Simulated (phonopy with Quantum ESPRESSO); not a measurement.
# BeH₂: zone-centre modes as displacements

BeH₂, cubic, space group Fm3̄m (No. 225); a = 3.908 Å. The arrows show how the atoms move in two of the vibrations at the zone centre; half a period later all arrows turn round. Modes computed with LDA in Quantum ESPRESSO and phonopy by finite displacements in a 1 × 1 × 1 supercell.

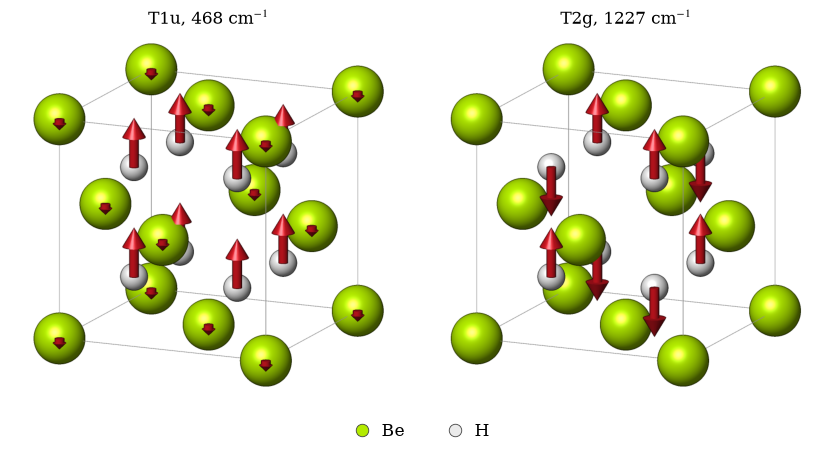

The T1u mode at 468 cm⁻¹ is threefold, so the motion can also point elsewhere; in it H has 82 % of the kinetic energy. The T2g mode at 1227 cm⁻¹ is threefold, so the motion can also point elsewhere; in it only H atoms move.

This is a hypothetical crystal: its structure was drawn up for calculations, not measured.

The run (Quantum ESPRESSO, forces on displaced supercells, LDA, BeH2, 3 atoms, k-mesh 16×16×16, supercell 1×1×1) took 37 s on 2 threads of Arm Neoverse V2, shared host.

[This study's Quantum ESPRESSO runs used version 7.5.]
